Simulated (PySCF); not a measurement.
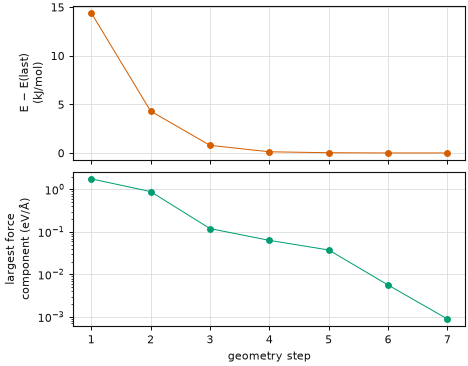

History of a geometry optimisation. The start has point group Cs, which is kept. A held symmetry can leave a saddle point.

System: OsOH2 molecule, multiplicity 3.
Method: UKS-based PBE0, Os def2-TZVP with ECP60, O def2-TZVP, H def2-TZVP; non-relativistic Hamiltonian with scalar-relativistic core potentials; density fitting (PySCF).

Q: How did the optimisation end?

A: The optimisation met its thresholds at geometry 7, counting the start as the first. The energy fell by about 14 kJ/mol from the first step to the last. The largest force component goes from about 1.8 eV/Å at the start to 9 × 10⁻⁴ eV/Å at the end.

Q: By which step was nine tenths of the energy gained?

A: By step 3 of 7.

Run time: the PySCF run behind this (4 atoms in its input) took 7.9 s (wall time) on 4 threads (processor not recorded).
